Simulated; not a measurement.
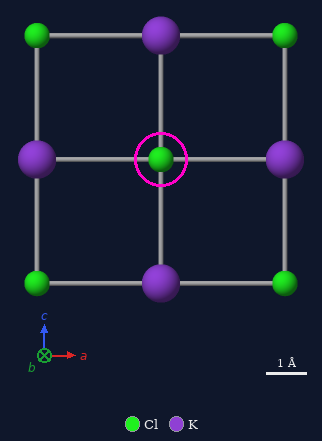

Perfect KCl. Style: ball-and-stick. Shown: the atoms within 5.4 Å of one point, in a slice 4.2 Å thick across the line of sight, along the b axis.

Computed with DFT, PBEsol, PAW, plane waves. Set-up: plane-wave cutoff 420 eV; k-point mesh 1 × 1 × 1; mesh shifted by (0.25, 0.25, 0.25); no spin polarisation. Fermi-Dirac smearing of 0.01 eV. A uniform background neutralises the charged cell. The axes drawn are those of the host's conventional cell.

A chlorine atom is replaced by oxygen at the ringed place, in charge state −1. The supercell has 64 sites, and the atoms are relaxed at the host's cell.

Predict the relaxed surroundings of the defect.

In the host the Cl atom has 6 K at 3.12 Å; the O atom ends with 6 K at 2.66 Å. Of the host's atoms, a potassium atom moves furthest from its site, by 0.46 Å.

The relaxed defect, seen from the same direction:

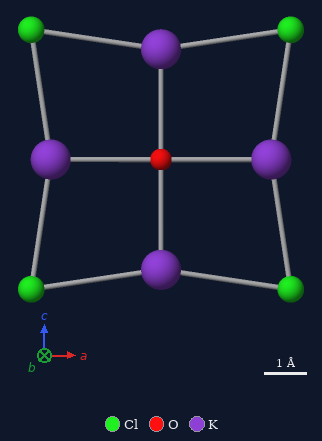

Limits of the set-up: the cell is charged, on a uniform background, and energies carry no finite-size correction.

Time and hardware: the run behind this (64 atoms in its input, 2 SCF iterations) took 5.6 s (wall time) on one NVIDIA GB200 GPU, with 8 threads of Arm Neoverse V2. The machine was shared, so the time is rough. The program was a development build.
